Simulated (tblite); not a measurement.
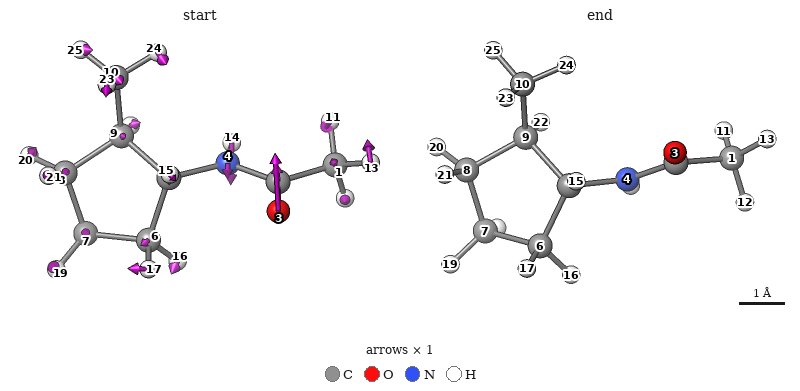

The structure of C₈H₁₅NO before (left) and after (right) a relaxation, at one scale. The purple arrows give the displacements, at their true length.

A ball-and-stick model, seen from a free direction.

Level of theory: GFN2-xTB geometry optimisation, gas phase in tblite 0.8.0. 

Question: Summarise the run.

Answer: The largest move after the best rigid fit is that of the O atom, 1.33 Å. By element the largest moves are O 1.33 Å, H 0.98 Å, C 0.44 Å, N 0.36 Å. Some distances before and after: C–O 1.241 → 1.212 Å, C–N 1.373 → 1.353 Å, C–N 1.459 → 1.444 Å, C–C 1.533 → 1.546 Å. Among the angles between lasting bonds that change: N–C–H 108.5° → 105.2°, C–C–H 110.9° → 108.1°, C–N–H 119.9° → 117.2°. Groups turn about C–N by about 45°. The energy falls by 0.175 eV in 175 geometry steps.
